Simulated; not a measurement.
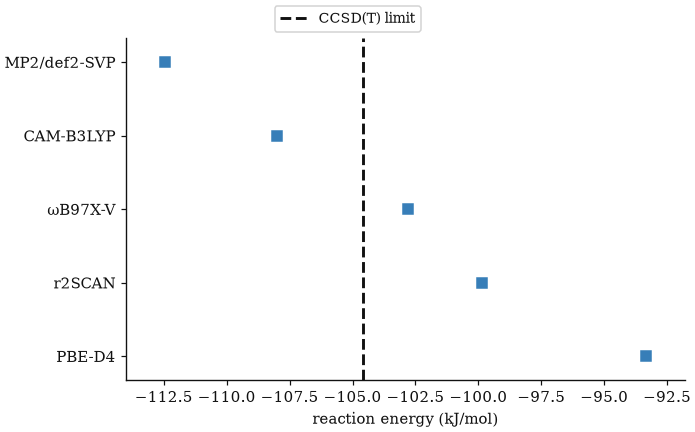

Electronic reaction energy of CH₇BSi (CB[SiH3]) + BH₃O (BO) → B₂SiH₆O (BOB[SiH3]) + CH₄ (C) (SMILES in brackets) at several levels (functionals in def2-TZVPP unless a basis is named), isolated molecules at PBE0-D4 triple-zeta geometries, minima by their frequencies, no zero-point or thermal terms. The line is frozen-core CCSD(T) at the basis limit (MP2 extrapolated from triple and quadruple zeta, plus CCSD(T) less MP2 in a smaller set). No dispersion term is added to CAM-B3LYP and r2SCAN. The distance of MP2/def2-SVP to the limit includes basis error.

Question: What do zero-point energy and temperature add?

Answer: Zero-point change −0.9 kJ/mol; at 298.15 K and 1 bar the CCSD(T) limit plus thermal terms gives an enthalpy of reaction of −103.8 and a free energy of −97.2 kJ/mol (harmonic PBE0-D4 modes, ideal gas).

Question: Give the values.

Answer:
```csv
level,kJ/mol,less CCSD(T) limit
MP2/def2-SVP,−112.5,−7.9
CAM-B3LYP,−108.0,−3.4
ωB97X-V,−102.8,1.8
r2SCAN,−99.8,4.7
PBE-D4,−93.3,11.2
CCSD(T) limit,−104.6,0.0
```

Known limits of this run: one conformer of each flexible molecule.
